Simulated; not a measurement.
# STM images of Nb(111)

Constant-current images of Nb(111), simulated with r²SCAN, 18 × 18 k-points in the plane, at a sample bias of −0.4 V and +0.4 V. Heights count from the topmost atom.

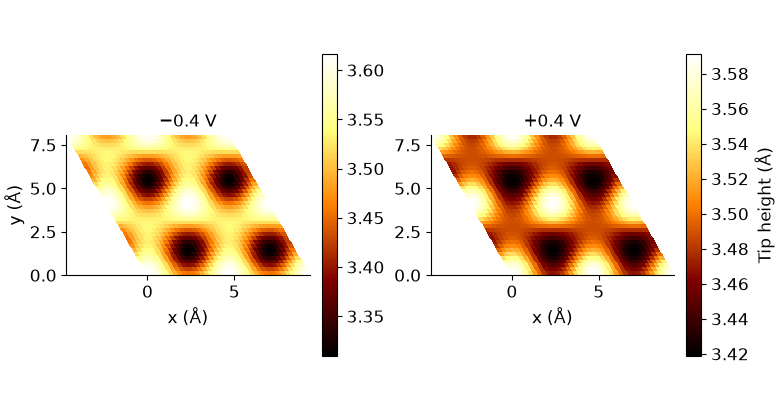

At −0.4 V, where electrons tunnel out of filled states of the sample, the tip stands highest over a Nb atom of the outermost layer, and its height varies by 0.31 Å. At +0.4 V, where electrons tunnel into empty states of the sample, the tip stands highest over a Nb atom of the outermost layer, and its height varies by 0.17 Å. Both polarities show the maximum at the same kind of site. The images rest on the density of states at the tip's centre (Tersoff–Hamann), without a real tip's shape or forces.

Cost of the run (SCF and DOS, r2SCAN, Nb, 10 atoms, k-mesh 18×18×1, cutoff 500 eV): 2.4 min of wall time on 4 threads of Arm Neoverse V1, shared host.
